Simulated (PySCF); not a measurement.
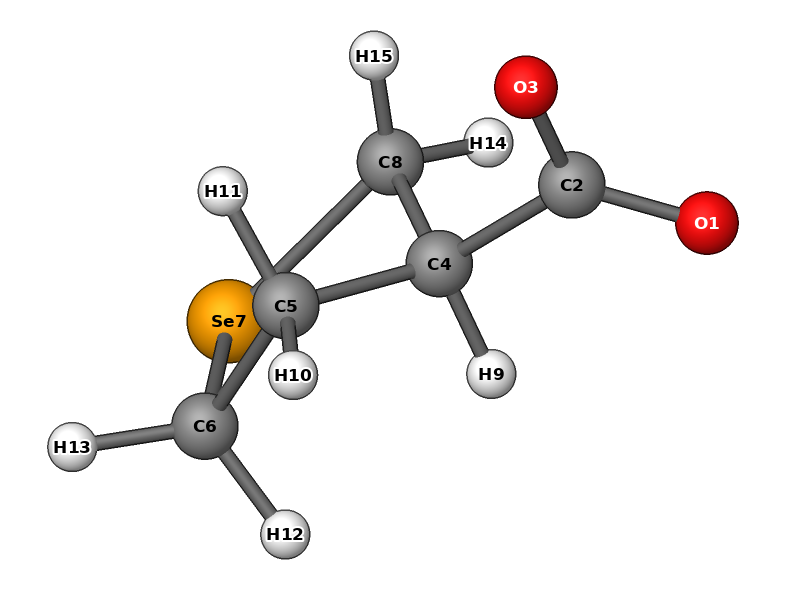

The questions are on isotropic NMR shieldings of the H atoms. State: charge −1, singlet. Geometry: a frame of a GFN2-xTB molecular-dynamics simulation, not a minimum. Properties computed with GIAO PBE0/pcSseg-1 NMR shielding, non-relativistic, gas phase (PySCF 2.14.0).

List the isotropic NMR shieldings of the H atoms.

| atom | σ (ppm) |
| --- | --- |
| H9 | 30.40 |
| H10 | 29.66 |
| H11 | 29.94 |
| H12 | 27.49 |
| H13 | 27.83 |
| H14 | 30.11 |
| H15 | 31.34 |

The PBE0/pcSseg-1 NMR shielding run behind this (15 atoms in its input) took 95 s of wall time on one thread (processor not recorded).
